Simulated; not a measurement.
# Breaking a chain at one bond: linear C chain

Runs of a linear C chain, by PBEsol; each point is a run of its own. Both spins are treated alike. The vertical scale is logarithmic.

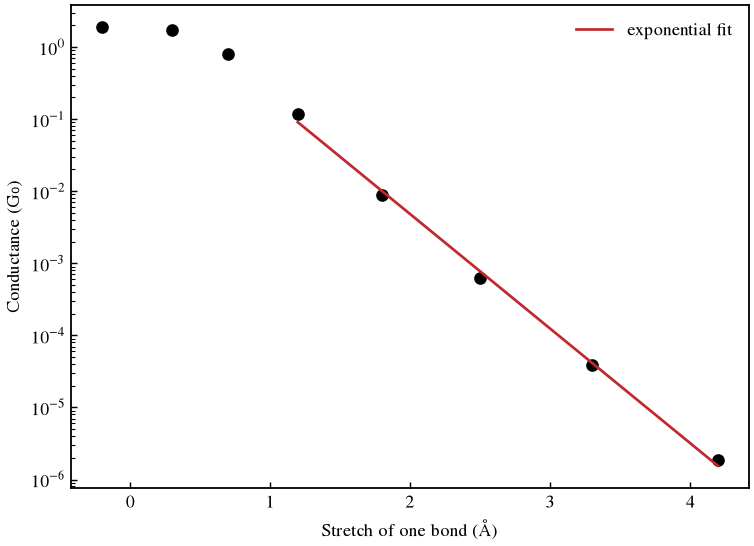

With the bond near its usual length the chain conducts 1.87 G₀; stretched by 4.2 Å it has 1.8 × 10⁻⁶ G₀ left. Beyond 0.9 Å of stretch the conductance falls by a factor e for every 0.27 Å, which is a decay of β = 3.66 per Å.

| Stretch of one bond (Å) | Conductance (G₀) |
| --- | --- |
| −0.2 | 1.87 |
| 0.3 | 1.70 |
| 0.7 | 0.807 |
| 1.2 | 0.117 |
| 1.8 | 0.00879 |
| 2.5 | 0.000625 |
| 3.3 | 3.89 × 10⁻⁵ |
| 4.2 | 1.84 × 10⁻⁶ |

Values given without a source come from calculations.

Measured cost of this study's runs, whether or not they are used above (SCF, transmission and DOS, PBEsol, C, 16 atoms, cutoff 420 eV), all on 4 threads of AMD EPYC 9R14 (Zen 4), shared host:

| k-mesh | runs | wall time |
| --- | --- | --- |
| 1×1×6 | 7 | 9.7 to 14 s each |
| 1×1×5 | 1 | 14 s |
